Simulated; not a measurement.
**SrHg: single-point calculation**

SrHg (Pm-3m, 2 atoms in the cell), computed with DFT PBEsol, scalar-relativistic, plane waves, PAW, no spin polarisation.

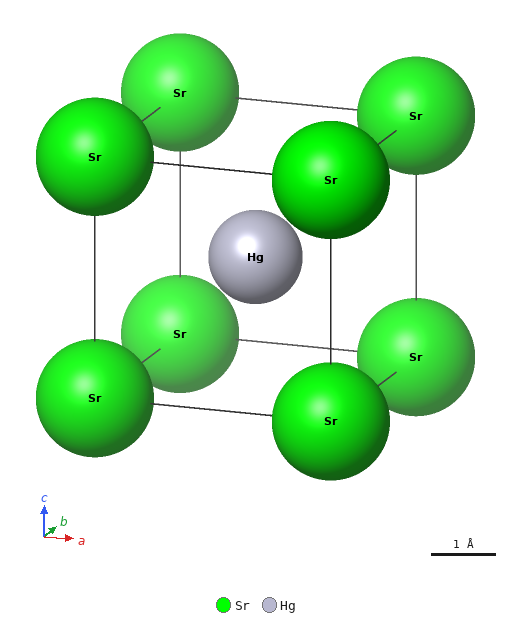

Figure 1. The structure (spheres-only view of the cell of the calculation, seen slightly off an axis).

The input:
```yaml
crystal:
  lattice:
    - [3.9681394416, 0.0, 0.0]
    - [0.0, 3.9681394416, 0.0]
    - [0.0, 0.0, 3.9681394416]
  atoms:
    - { symbol: Sr, position: [0.0, 0.0, 0.0] }
    - { symbol: Hg, position: [0.5, 0.5, 0.5] }
basis:
  ecutwfc: 420
  ecutrho_ratio: 4
kpoints:
  mp_grid: { grid: [8, 8, 8] }
hamiltonian:
  xc: pbesol
scf:
  occupations: { method: gaussian, width: 0.05 }
output:
  forces: true
  stress: true
  eigenvalues: true
```

Hardware: 8 threads of AMD EPYC (Zen 3), 32 GiB of memory available, shared host.

Command:
```bash
dft run input.yaml --threads 8 --pin off --max-ram 15360MiB --backend cpu --events-out ev --progress --plain --runs-dir out
```

Output:
```
Engine: dft, x86_64-unknown-linux-gnu
Pseudopotentials: kind: paw
Pseudopotential: Sr, paw, valence charge 10, recommended cutoff 420 eV (normal), Sr.paw
Pseudopotential: Hg, paw, valence charge 20, recommended cutoff 420 eV (normal), Hg.paw
Functional definition: PBEsol
  exchange = pbesol_x
  correlation = pbesol_c
Crystal: 2 atoms, lattice volume = 62.483 Å³
Basis set: ecut = 420 eV, 1213 PW (Γ), exchange–correlation on 54×54×54 points (8 copies of the dense FFT grid, shifted against one another)
Bands: 19, of which v1, the nominal top of the filled ones, is band 15 counted from 1 (14 counted from 0)
Symmetry: 48 space group operations
Space group: Pm-3m (ITA 221), of the structure as read, at distance tolerance 4.0e-5 Å
k-points: 35 of 512
Non-local potential: Sr, projectors of the file, l = 0: 3, l = 1: 2, l = 2: 2
Non-local potential: Hg, projectors of the file, l = 0: 3, l = 1: 2, l = 2: 2, l = 3: 1
PAW form: soft (Blöchl's): semilocal exchange-correlation on the pseudo side does not see the compensation charge
PAW frozen core: Sr, regenerated for the run's functional, and the local potential with it (the file was generated under x = pbe(κ = 0.804, μ = 0.2195149727645171), c = pbe(β = 0.06672455060314922))
PAW frozen core: Hg, regenerated for the run's functional, and the local potential with it (the file was generated under x = pbe(κ = 0.804, μ = 0.2195149727645171), c = pbe(β = 0.06672455060314922))
PAW one-centre angular grid: Sr, 110 points (default); XC on 64 Gauss nodes
PAW one-centre angular grid: Hg, 590 points (default); XC on 64 Gauss nodes
Initial density: superposition of atomic densities (neutral atoms: chi_scale 0, normalization atom), corrected by the library's trained network
Initial wavefunctions: pseudopotential atomic-orbital guess
Functional: x = pbesol(κ = 0.804, μ = 0.12345679012345678), c = pbesol(β = 0.046)
SCF iter   1: F=—  HF=-17161.356546 eV  |F-HF|=—  |Δ(HF+E_count)|=         —  Δρ=1.75e-3  dr2=1.95e-3  ethr=1.77e-3  ⟨swp⟩=6.6  Hψ=3551  notcnv=0
preconditioner: auto → Resta (q_TF=auto, 2.414 Å⁻¹)  ε∞=4.1  [insulator: Δε(μ)=0.102 eV  Ē_g=11.945 eV  σ=0.050 eV  W_gap=0.73  n_scr=18 (ndim 8)  ℏωp=21.0 eV  f_vac=0.000  D(μ)=1.40/eV (n_scr^D=6)  ε∞_Penn≈4.1]
SCF iter   2: F=—  HF=-17161.358631 eV  |F-HF|=—  |Δ(HF+E_count)|=   2.08e-3  Δρ=8.70e-4  dr2=4.64e-4  ethr=6.50e-6  ⟨swp⟩=3.3  Hψ=1710  notcnv=0
SCF iter   3: F=—  HF=-17161.358547 eV  |F-HF|=—  |Δ(HF+E_count)|=   8.40e-5  Δρ=2.65e-4  dr2=4.96e-5  ethr=1.55e-6  ⟨swp⟩=2.0  Hψ=911  notcnv=0  defer=4
SCF iter   4: F=—  HF=-17161.358528 eV  |F-HF|=—  |Δ(HF+E_count)|=   1.84e-5  Δρ=8.27e-5  dr2=5.77e-6  ethr=1.65e-7  ⟨swp⟩=2.0  Hψ=1131  notcnv=0  defer=2
SCF iter   5: F=—  HF=-17161.358528 eV  |F-HF|=—  |Δ(HF+E_count)|=   8.40e-7  Δρ=3.14e-5  dr2=1.04e-6  ethr=1.92e-8  ⟨swp⟩=2.0  Hψ=901  notcnv=0  defer=2
SCF iter   6: F=-17161.358527 eV  HF=-17161.358527 eV  |F-HF|=1.17e-8  |Δ(HF+E_count)|=   2.48e-7  Δρ=4.14e-6  dr2=2.19e-8  ethr=3.33e-10  ⟨swp⟩=5.7  Hψ=3348  notcnv=0
SCF 1 converged in 6 iterations: F = -17161.358527 eV  dr2 = 2.19e-8
  greatest PAW one-centre occupation: 1.000 electrons in one spin orbital (limit 2), on the Hg atom at site 1 (counted from 0), in its partial waves of l = 0
```

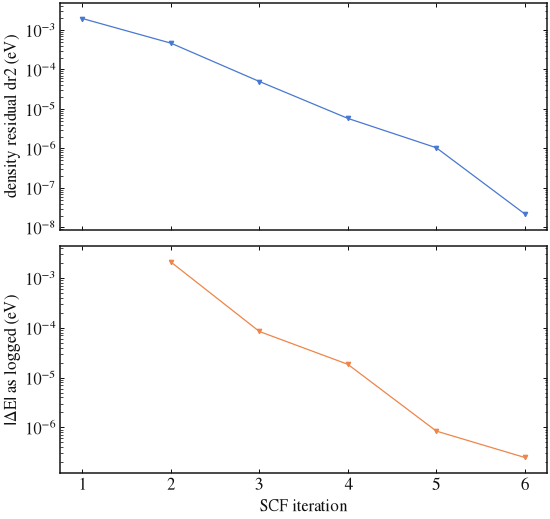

Figure 2. Convergence of the self-consistent field: density residual dr2 and size of the energy change against the SCF iteration. The residual falls at every step.

```
SCF converged after 6 iterations
Free energy (F): -17161.358527 eV
Harris-Foulkes:  -17161.358527 eV  (|F-HF|=1.17e-8)
Internal energy: -17161.356793 eV  (E = F + TS)
E sigma→0 (E₀):  -17161.357660 eV
Entropy (-TS):   -0.001735 eV (-0.867 meV/atom)
Fermi energy:    10.246459 eV
--- Per-component energies (eV) ---
  E_band       = -564.317877
  E_kinetic    = 848.348324
  E_local      = -3811.639008  (includes V_loc(G=0)·N_el)
  E_nonlocal   = 278.056768
  E_hartree    = 1514.602345
  E_xc         = -390.612547
  E_vxc        = -423.211543  (∫ρ·V_xc dr)
  E_paw        = -12444.553859  (= ΣΔE_a)
  E_vpaw       = -485.074340  (= ΣTr[D̂ρ^β])
  E_aug_tail   = 0.000895  (compensation charges beyond the density's cutoff)
  E_ewald      = -3156.022709
  E_core_change = 0.462999  (= ΣΔE_core)
  E_smearing   = -0.001735  (= −TS)
  E_closure    = 0.000000  (closes the sum)
  Σ components = -17161.358527   (vs F -17161.358527, Δ=0.00e0)
--- Forces (eV/Å), atoms counted from 1 ---
  atom   1  Sr     0.00000000    -0.00000000    -0.00000000
  atom   2  Hg     0.00000000    -0.00000000     0.00000000
  max |Σ_I F_I| component: 8.84e-29 eV/Å
--- Stress (GPa, compression-positive) ---
       -1.289065       0.000000       0.000000
       -0.000000      -1.289065       0.000000
        0.000000       0.000000      -1.289065
  P = ⅓ Tr σ = -1.2891 GPa (-12.891 kbar)
--- Band table (eV; the first three rows and the last of 35) ---
  k-point 0: bands = ["-105.0268", "-53.3882", "-53.3882", "-53.3882", "-25.4365", "-7.3861", "-7.3861", "-7.3861", "2.9532", "2.9532", "3.2808", "3.2808", "3.2808", "3.4661", "11.8536", "11.8536", "14.3250", "14.3250", "14.3250"]
  k-point 1: bands = ["-105.0268", "-53.3884", "-53.3882", "-53.3882", "-25.4344", "-7.4258", "-7.3835", "-7.3835", "2.9628", "2.9988", "3.2712", "3.2712", "3.2848", "3.6525", "11.4790", "11.8636", "13.8023", "13.8188", "13.8188"]
  k-point 2: bands = ["-105.0268", "-53.3886", "-53.3882", "-53.3882", "-25.4295", "-7.5198", "-7.3772", "-7.3772", "2.9862", "3.0995", "3.2483", "3.2483", "3.2943", "4.1983", "10.1207", "11.8889", "13.1239", "13.1239", "14.1707"]
  k-point 34: bands = ["-105.0268", "-53.3889", "-53.3889", "-53.3889", "-25.3965", "-7.5727", "-7.5727", "-7.5727", "3.1119", "3.1119", "3.1119", "3.5215", "3.5215", "7.7706", "9.3822", "9.3822", "9.3822", "15.4638", "15.4638"]
```

Results in brief:

| quantity | value |
| --- | --- |
| outcome | converged |
| space group (tolerance 0.01 Å) | Pm-3m (221) |
| electrons treated | 30 |
| free energy | −17161.3585 eV |
| Fermi energy | 10.246 eV |
| gap on the k-point mesh | none (metallic) |
| pressure | −1.29 GPa |
| largest force (length of the vector) | under 0.001 eV/Å |
| wall time | 0.54 s (CPU time 2.4 s) |
| peak memory | 0.42 GiB |

Remarks:

Spin–orbit coupling is left out, which matters for Hg.
